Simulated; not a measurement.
## Electronic structure of CH4FInS in real space

Input

```
crystal:
  periodic: [false, false, false]
  atoms:
    - {symbol: C, position_ang: [0.220140, 0.315996, 2.202217]}
    - {symbol: F, position_ang: [-1.350655, -2.356193, 2.230834]}
    - {symbol: In, position_ang: [-1.635035, -0.253139, 3.681591]}
    - {symbol: S, position_ang: [-0.079276, -0.397268, 0.533226]}
    - {symbol: H, position_ang: [-0.859839, -1.913147, 1.479818]}
    - {symbol: H, position_ang: [0.485272, 1.387129, 2.107504]}
    - {symbol: H, position_ang: [1.066276, -0.221168, 2.680308]}
    - {symbol: H, position_ang: [1.169001, -0.804547, 0.122518]}
basis:
  gaussian:
    orbitals: def2-TZVPD
hamiltonian:
  xc: pbe0
output: {forces: true, orbitals: {seedname: orbitals}}
```

Launched as:

```sh
dft run input.yaml --threads 1 --pin off --max-ram 2610MiB --events-out events.jsonl --progress --plain --runs-dir runs
```

Geometry: BLYP-D3(BJ)/def2-SVP; core potentials replace the inner electrons of In.

Computed with isolated molecule in a Gaussian basis; Kohn-Sham density functional theory, functional PBE0.

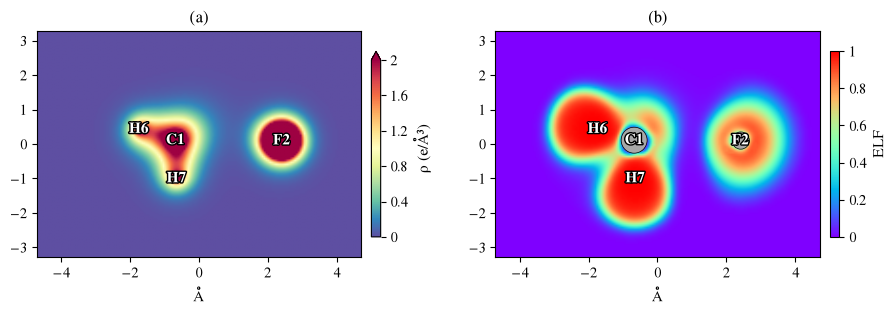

Figure 1. (a) electron density; (b) ELF on the plane of atoms H6, C1 and H7. Grey discs cover the atomic cores in the ELF map.

What do the fields say about this system?

Answer.
- The section cuts through C, F and H sites.
- C–H (1.11 Å): ρ is about 1.9 e/Å³ halfway; the ELF climbs to about 1 towards the hydrogen, as it does in any bond to H; a covalent bond by its length.
- The ELF also peaks beside F2, away from the bonds: lone-pair regions.

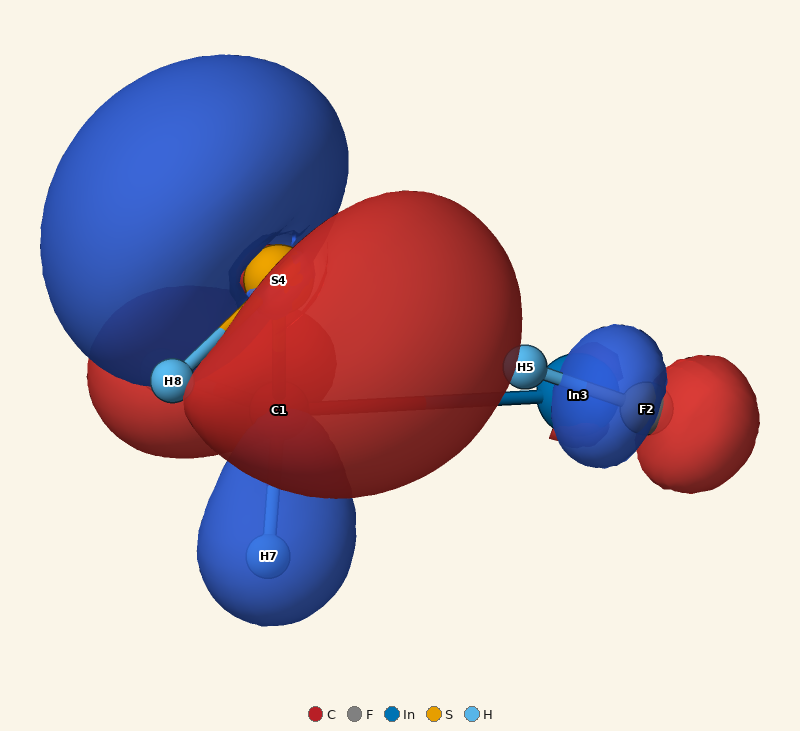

Figure 2. The HOMO−1 at ±0.1 Å⁻³ᐟ² (blue and red are the two phases), seen from one side.

Where does this orbital lie, and at what energy?

Answer. By Hirshfeld shares it lies mainly on S4 (about 65 %), In3 (about 10 %) and C1 (about 5 %); largely a lone pair of S4. Its energy is −7.54 eV.

Run time: the run behind this (8 atoms in its input) took 35 s on one thread of AMD EPYC (Zen 3). The host was shared, so the time is rough. The program was a development build.
